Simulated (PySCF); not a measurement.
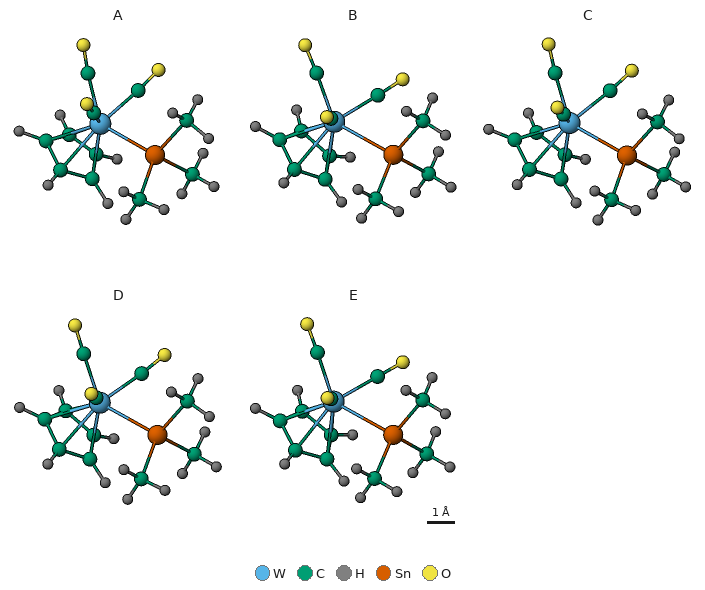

5 geometries from one relaxation of C$_{11}$H$_{14}$O$_{3}$SnW, in shuffled order. A ball-and-stick model, seen at a tilt.

The start comes from GFN2-xTB. Its atoms were then displaced at random by about 0.03 Å.

All numbers below come from PBE0-D3(BJ)/def2-SVP geometry optimisation, gas phase in PySCF 2.14.0, density-fitted response routines. 

Q: Order the frames from highest to lowest energy.

A: A, C, D, B, E. They are steps 0, 1, 2, 4, 13, at +2.717 eV, +0.628 eV, +0.199 eV, +0.027 eV relative to the last. Over 13 geometry steps the energy falls by 2.717 eV. The largest move after the best rigid fit is that of an O atom, 0.60 Å. Largest moves by element: O 0.60 Å, C 0.29 Å, H 0.22 Å, Sn 0.16 Å, W 0.13 Å. Some distances before and after: Sn–W 2.686 → 2.872 Å, C–W 2.207 → 2.367 Å, C–C 1.264 → 1.421 Å, C–W 2.260 → 2.387 Å. Bond angles that change, for instance: W–C–H 133.8° → 121.6°, W–C–H 132.4° → 121.8°, C–C–H 117.5° → 126.2°. Cost: 12 min on 2 threads of Intel(R) Xeon(R) 6975P-C, on a shared host.
